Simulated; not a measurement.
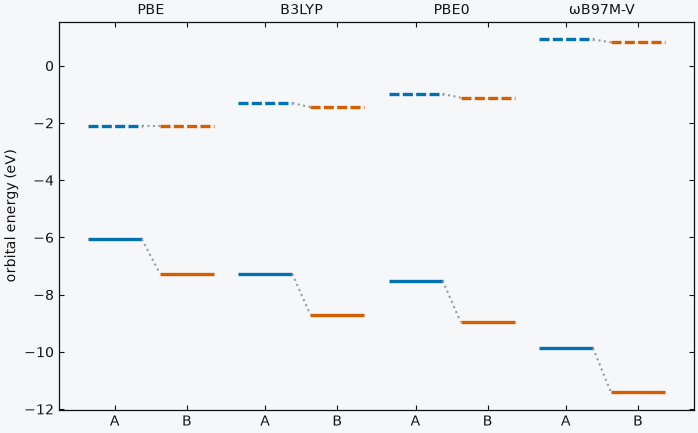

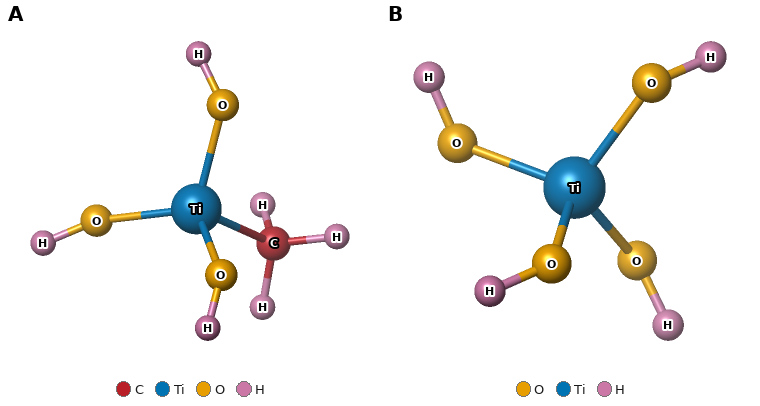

One change: A, CH₆O₃Ti (SMILES [CH3][Ti]([OH])([OH])[OH]), becomes B, TiH₄O₄ (SMILES [OH][Ti]([OH])([OH])[OH]). CH₃ on Ti is replaced by OH. HOMO (solid) and LUMO (dashed) computed in def2-TZVPP at PBE0-D4/def2-TZVP geometries, both minima by their frequencies, gas phase. Empty levels above zero depend strongly on the basis.

Q: What does the change do to HOMO and LUMO?

A: PBE: the HOMO falls by 1.20 eV, the LUMO hardly moves, and the separation goes from 3.96 to 5.16 eV. B3LYP: the HOMO falls by 1.43 eV, the LUMO falls by 0.14 eV, and the separation goes from 5.97 to 7.26 eV. PBE0: the HOMO falls by 1.45 eV, the LUMO falls by 0.13 eV, and the separation goes from 6.53 to 7.85 eV. ωB97M-V: the HOMO falls by 1.55 eV, the LUMO falls by 0.10 eV, and the separation goes from 10.79 to 12.24 eV.

Q: Do the functionals agree on the effect?

A: They agree on the direction for both levels; the HOMO shift lies between −1.55 and −1.20 eV and the LUMO shift between −0.14 and −0.01 eV, while the separations themselves differ by up to 7.1 eV between functionals.
